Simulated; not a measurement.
## Electronic structure of CH5F2NSi2 (SMILES N=C([SiH2]F)[SiH2]F) in real space

```yaml
atoms:
  - { symbol: N, position_ang: [1.8901, -0.3777, -0.5245] }
  - { symbol: C, position_ang: [0.6083, -0.0698, -0.2131] }
  - { symbol: Si, position_ang: [-0.4782, -1.0880, 0.9288] }
  - { symbol: F, position_ang: [0.4577, -2.4125, 1.2883] }
  - { symbol: Si, position_ang: [-0.3166, 1.4006, -0.9007] }
  - { symbol: F, position_ang: [-1.2756, 2.0160, 0.2621] }
  - { symbol: H, position_ang: [2.2026, -1.1893, -0.0660] }
  - { symbol: H, position_ang: [-1.6860, -1.4843, 0.3003] }
  - { symbol: H, position_ang: [-0.7236, -0.3704, 2.2629] }
  - { symbol: H, position_ang: [0.5806, 2.5055, -1.3123] }
  - { symbol: H, position_ang: [-1.1940, 1.0128, -2.0051] }
```

These are results of an electronic-structure code, SCF r2SCAN, Gaussian basis, not measurements.

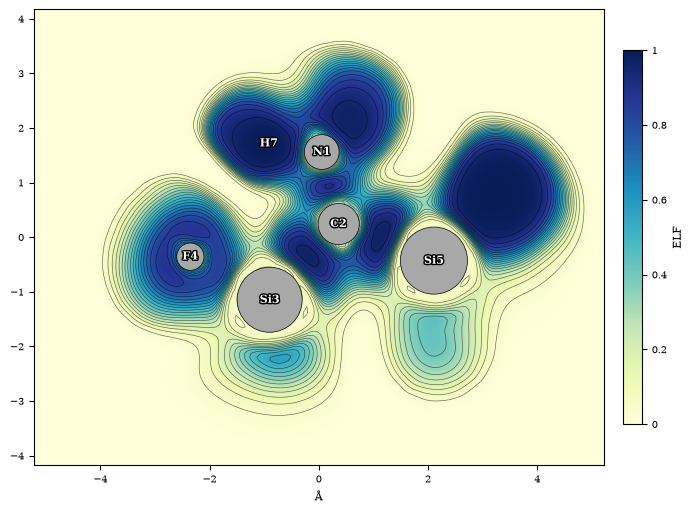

Figure 1. Electron localisation function on the plane of atoms Si3, C2 and Si5. Grey discs cover the atomic cores.

Question: What does the map show?

Answer:
- The section cuts through N, C, Si, F and H sites.
- C–N (1.35 Å): the ELF peaks at about 0.90 between the atoms: localised, covalent bonding.
- C–Si (1.87 Å): the ELF peaks at about 0.95 between the atoms (localised, covalent bonding).
- N–H (0.98 Å): the ELF climbs to about 1 towards the hydrogen, as it does in any bond to H; an ordinary covalent bond to hydrogen.
- The ELF also peaks beside F4 and N1, away from the bonds: lone-pair regions.

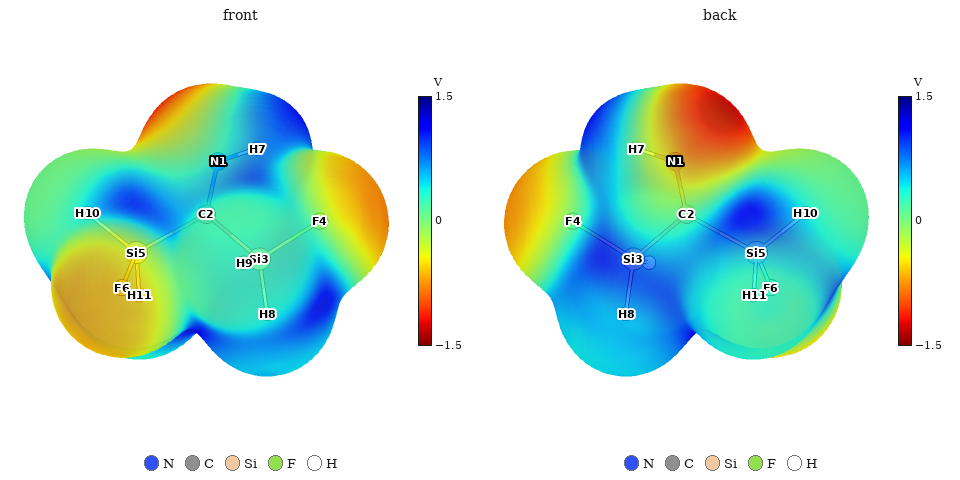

Figure 2. The electrostatic potential painted on the density surface at 0.001 e/bohr³, seen from the front and from behind; the colour scale runs from red (negative) to blue (positive).

Question: Describe the electrostatic potential map.

Answer: The most negative region (about −1.3 V) lies over N1, the most positive (about +1.2 V) over Si3 and Si5. N1 is a likely acceptor of a hydrogen bond.

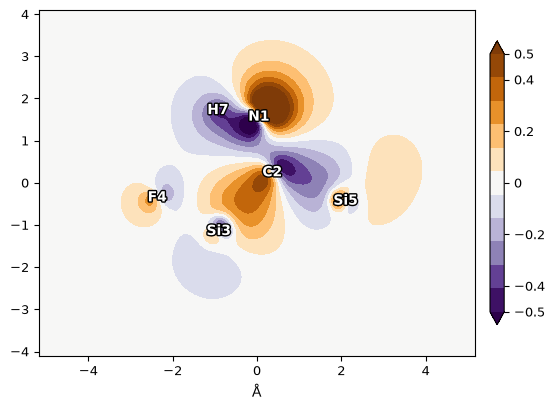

Figure 3. The HOMO on the plane of atoms N1, C2 and Si3 (values in Å⁻³ᐟ²; the overall sign is arbitrary).

Question: Describe this orbital and give its energy.

Answer: Its weight (Hirshfeld) is mainly on N1 (about 50 %), C2 (about 20 %), Si3 (about 10 %), Si5 (about 10 %) and H7 (about 5 %). Its energy is −6.31 eV.

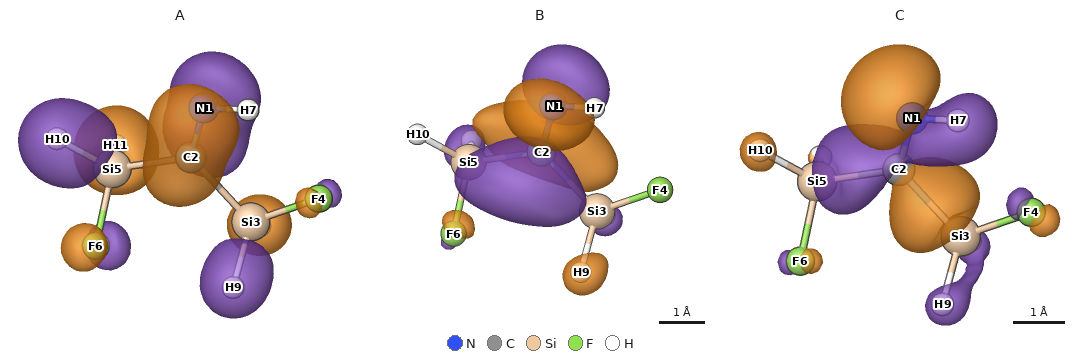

Figure 4. Three frontier orbitals at ±0.1 Å⁻³ᐟ² (orange and purple are the two phases), in no order.

Question: Order the three orbitals by energy and name them.

Answer: A is the HOMO−1 (−8.35 eV). Its weight (Hirshfeld) is mainly on N1 (about 30 %), C2 (about 20 %), Si5 (about 10 %), H11 (about 10 %) and H10 (about 10 %). C is the HOMO (−6.31 eV). By Hirshfeld shares it lies mainly on N1 (about 50 %), C2 (about 20 %), Si3 (about 10 %), Si5 (about 10 %) and H7 (about 5 %). B is the LUMO (−3.19 eV). It lies mainly on N1 (about 40 %) and C2 (about 30 %); π-antibonding (π*) across N1–C2.

Question: What is the HOMO–LUMO gap?

Answer: 3.12 eV between the orbital energies.

Timing: the run behind this (11 atoms in its input) needed 6.2 s of wall time on one thread of Arm Neoverse V2. The host was shared, and the program was a development build.
